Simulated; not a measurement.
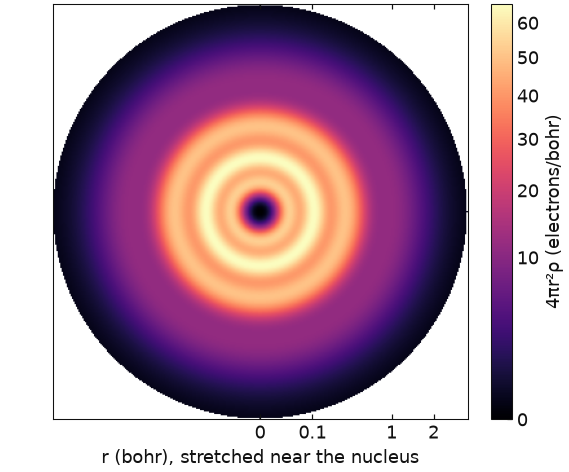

*The radial density 4πr²ρ as a disc about the nucleus, with the radius drawn as r to the power 0.4.*

There are 4 maxima, at r = 0.0246, 0.109, 0.340 and 0.969 bohr, parted by minima at 0.0494, 0.219 and 0.853 bohr, inside which lie 2.0, 11.1 and 29.4 electrons. The outermost maximum rises little above the minimum before it.

# Run report: Mo (charge +3.5), atomic calculation

System: Mo with charge +3.5 in the configuration [Kr] 4d2.5 (4d: 2.25 up, 0.25 down).
Method: scalar-relativistic Kohn-Sham, PBE, spin-polarised, spherical densities, finite nucleus (the in-house radial solver).

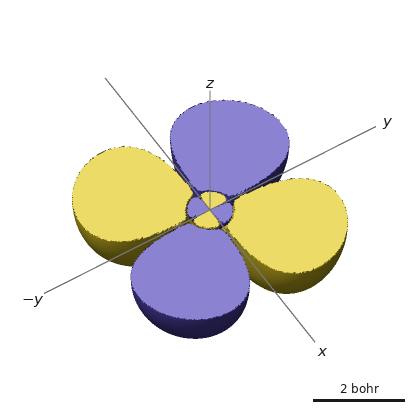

*One occupied orbital of up spin is shown. The surface of constant |ψ| that holds about 95 % of the electron is drawn, yellow where ψ is positive and blue where it is negative, with the half in front of the xy plane cut away and the cut face painted. The radial function comes from the spherical calculation and is multiplied by a real spherical harmonic; the overall sign is chosen so that the largest lobe of P(r) is positive; at the scalar-relativistic level it is the large component.*

It is 4d(xy) of up spin. It has the nodal planes xz and yz and 1 radial node, at r = 0.525 bohr. The outermost maximum of P² lies at 1.29 bohr, ⟨r⟩ = 1.56 bohr, 90 % of the charge lies within 2.38 bohr, and the eigenvalue is −40.2 eV, with 2.25 electrons in the shell for this spin.

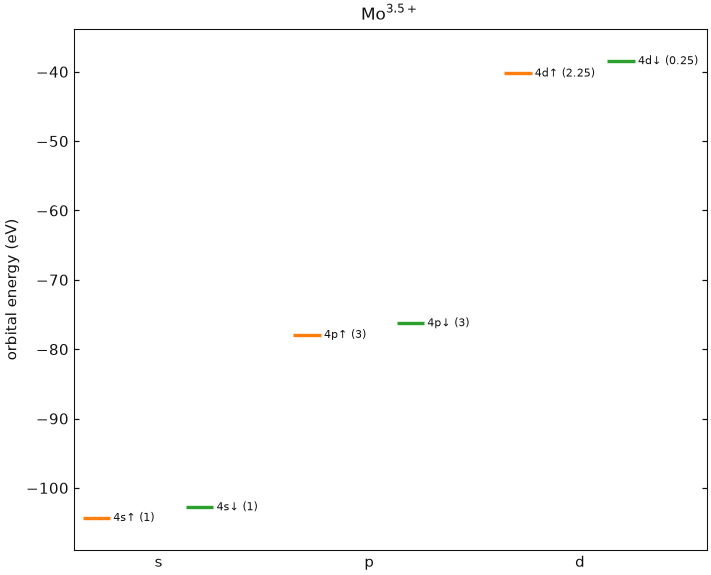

*The outer levels are drawn by angular momentum (occupations in brackets, up spins at the left of each column and down spins at the right).*

The highest occupied level is 4d down at −38.5 eV. The highest 4 occupied levels, from the top down, are 4d down (−38.5 eV), 4d up (−40.2 eV), 4p down (−76.2 eV), 4p up (−77.9 eV). The largest exchange splitting (down less up) among the shells drawn in both spins is that of 4d, 1.78 eV.

These pictures come from the run below.

Input:
```
Z 42
configuration [Kr] 4d2.25 4d0.25
relativity scalar-relativistic
functional pbe,pbe
spin polarised
nucleus finite rms 4.4091 fm
c 137.035999084
```

Energies in input and log are in hartree, lengths in bohr (the nuclear radius in fm).

Log:
```
1s      1   1.0000        -729.93507072
2s      1   1.0000        -104.38781135
2p      1   3.0000         -93.47900741
3s      1   1.0000         -19.00374767
3p      1   3.0000         -15.42921055
3d      1   5.0000          -9.61633680
4s      1   1.0000          -3.83342445
4p      1   3.0000          -2.86394656
4d      1   2.2500          -1.47886205
1s      2   1.0000        -729.93538183
2s      2   1.0000        -104.37752484
2p      2   3.0000         -93.47138836
3s      2   1.0000         -18.99846235
3p      2   3.0000         -15.42321690
3d      2   5.0000          -9.60685236
4s      2   1.0000          -3.77683722
4p      2   3.0000          -2.80201159
4d      2   0.2500          -1.41332706
Etot -4046.126381806674
Ekin 4171.943938686871
Encl -9694.532852026121
Eh 1598.768968787494
Exc -122.30643725491802
err 4.135904167039366e-09
it 15
```

Orbitals:

```
orbital  occupation  energy (eV)  ⟨r⟩ (bohr)  outer maximum (bohr)
1s down           1     −19862.6     0.03517                0.0229
  1s up           1     −19862.5     0.03517                0.0229
  2s up           1      −2840.5      0.1537                 0.130
2s down           1      −2840.3      0.1537                 0.130
  2p up           3      −2543.7      0.1340                 0.104
2p down           3      −2543.5      0.1339                 0.104
  3s up           1     −517.118      0.4288                 0.384
3s down           1     −516.974      0.4288                 0.384
  3p up           3     −419.850      0.4305                 0.377
3p down           3     −419.687      0.4305                 0.377
  3d up           5     −261.674      0.4151                 0.322
3d down           5     −261.416      0.4150                 0.323
  4s up           1     −104.313       1.094                 0.986
4s down           1     −102.773       1.090                 0.983
  4p up           3      −77.932       1.204                  1.06
4p down           3      −76.247       1.200                  1.06
  4d up        2.25      −40.242       1.557                  1.29
4d down        0.25      −38.459       1.564                  1.29
```

Summary:

| quantity | value |
| --- | --- |
| outcome | converged |
| total energy | −4046.1264 hartree |
| kinetic energy | 4171.9439 hartree |
| electron–nucleus energy | −9694.5329 hartree |
| Hartree energy | 1598.7690 hartree |
| exchange–correlation energy | −122.306437 hartree |
| radius at density 0.001 e/bohr³ | 3.15 bohr |
| SCF iterations | 15 |
| hardware | 1 CPU thread, shared host |

Run time: the run behind this took 0.16 s (wall time) on one thread (processor not recorded).
